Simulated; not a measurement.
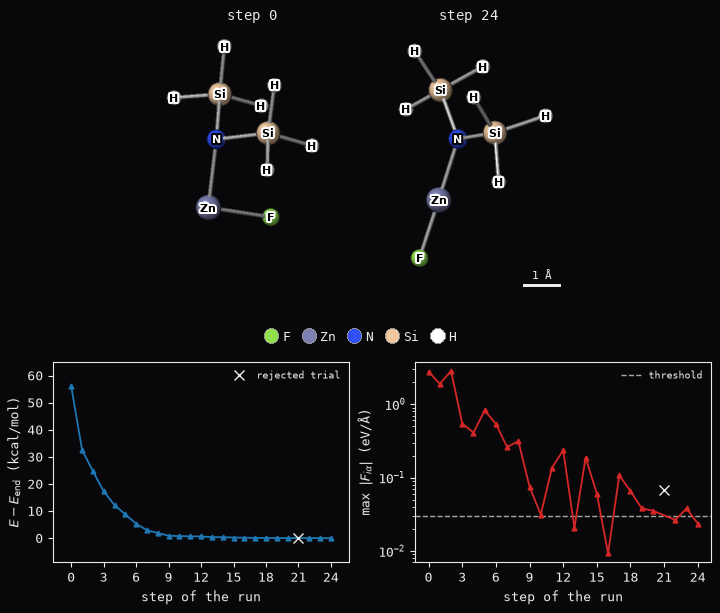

First and last geometry of a relaxation of ZnSi2NH6F (coarse preliminary run), with the history of the run. A ball-and-stick model, seen from a free direction.

The start comes from a force field.

All numbers below come from RKS PBE-D4/def2-SVP. (force threshold 0.03 eV/Å; at most 200 steps)

What do the curves and the structures tell?

Answer. It converged. The energy falls by 56.1 kcal/mol in 23 accepted moves (24 points after the start). The largest force component goes from 2.8 to 0.024 eV/Å. The line search rejected the trial step at point 21 of the run, counted from 0. The forces were under the threshold at step 13 (counted from 0), but the run went on from there. The largest move after the best rigid fit is that of the F atom, 2.25 Å. By element the largest moves are F 2.25 Å, H 1.10 Å, N 0.83 Å, Zn 0.47 Å, Si 0.29 Å. Among the contacts that change: F–Zn 2.101 → 1.744 Å, N–Zn 2.043 → 1.827 Å, H–Si 1.450 → 1.509 Å, N–Si 1.803 → 1.756 Å. Among the angles between lasting bonds that change: F–Zn–N 103.9° → 179.2°, Si–N–Si 107.3° → 123.9°, Zn–N–Si 111.3° → 118.0°.

```json
{"step": "0", "E − E(0), kcal/mol": "0.00", "largest force component, eV/Å": "2.7794", "note": ""}
{"step": "1", "E − E(0), kcal/mol": "-23.48", "largest force component, eV/Å": "1.8902", "note": ""}
{"step": "2", "E − E(0), kcal/mol": "-31.44", "largest force component, eV/Å": "2.8443", "note": ""}
{"step": "3", "E − E(0), kcal/mol": "-38.82", "largest force component, eV/Å": "0.5426", "note": ""}
{"step": "4", "E − E(0), kcal/mol": "-43.95", "largest force component, eV/Å": "0.4106", "note": ""}
{"step": "5", "E − E(0), kcal/mol": "-47.33", "largest force component, eV/Å": "0.8236", "note": ""}
{"step": "6", "E − E(0), kcal/mol": "-50.79", "largest force component, eV/Å": "0.5383", "note": ""}
{"step": "7", "E − E(0), kcal/mol": "-53.22", "largest force component, eV/Å": "0.2603", "note": ""}
{"step": "8", "E − E(0), kcal/mol": "-54.21", "largest force component, eV/Å": "0.3145", "note": ""}
{"step": "9", "E − E(0), kcal/mol": "-55.23", "largest force component, eV/Å": "0.0751", "note": ""}
{"step": "10", "E − E(0), kcal/mol": "-55.39", "largest force component, eV/Å": "0.0314", "note": ""}
{"step": "11", "E − E(0), kcal/mol": "-55.45", "largest force component, eV/Å": "0.1361", "note": ""}
{"step": "12", "E − E(0), kcal/mol": "-55.52", "largest force component, eV/Å": "0.2358", "note": ""}
{"step": "13", "E − E(0), kcal/mol": "-55.74", "largest force component, eV/Å": "0.0207", "note": ""}
{"step": "14", "E − E(0), kcal/mol": "-55.78", "largest force component, eV/Å": "0.1879", "note": ""}
{"step": "15", "E − E(0), kcal/mol": "-55.90", "largest force component, eV/Å": "0.0604", "note": ""}
{"step": "16", "E − E(0), kcal/mol": "-55.97", "largest force component, eV/Å": "0.0093", "note": ""}
{"step": "17", "E − E(0), kcal/mol": "-56.03", "largest force component, eV/Å": "0.1074", "note": ""}
{"step": "18", "E − E(0), kcal/mol": "-56.07", "largest force component, eV/Å": "0.0655", "note": ""}
{"step": "19", "E − E(0), kcal/mol": "-56.10", "largest force component, eV/Å": "0.0381", "note": ""}
{"step": "20", "E − E(0), kcal/mol": "-56.11", "largest force component, eV/Å": "0.0355", "note": ""}
{"step": "21", "E − E(0), kcal/mol": "-56.11", "largest force component, eV/Å": "0.0670", "note": "rejected"}
{"step": "22", "E − E(0), kcal/mol": "-56.12", "largest force component, eV/Å": "0.0265", "note": ""}
{"step": "23", "E − E(0), kcal/mol": "-56.12", "largest force component, eV/Å": "0.0380", "note": ""}
{"step": "24", "E − E(0), kcal/mol": "-56.13", "largest force component, eV/Å": "0.0237", "note": ""}
```

The run behind this (11 atoms in its input) needed 24 s of wall time on 4 threads of Intel Xeon 6975P-C. Launch command: `dft run in.yaml --threads 4 --pin off --events-out ev --progress --plain --max-ram 11315MiB`. The host was shared, so the time is rough. The program was a development build.
